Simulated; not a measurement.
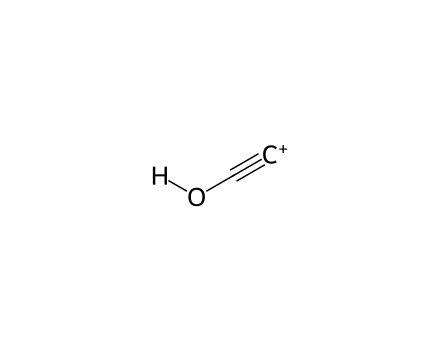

Figure made from data computed with an electronic-structure code.

A structural formula. Charge +1, singlet.

**Give its SMILES.**

[C+]#CO

**Give the formula, hydrogens included.**

C2HO, charge +1.

Cost: the PBE0-D4/def2-TZVP relaxation behind this (4 atoms in its input) took 14 s of wall time on 2 threads of Arm Neoverse V1. The host was shared, and the program was a development build.
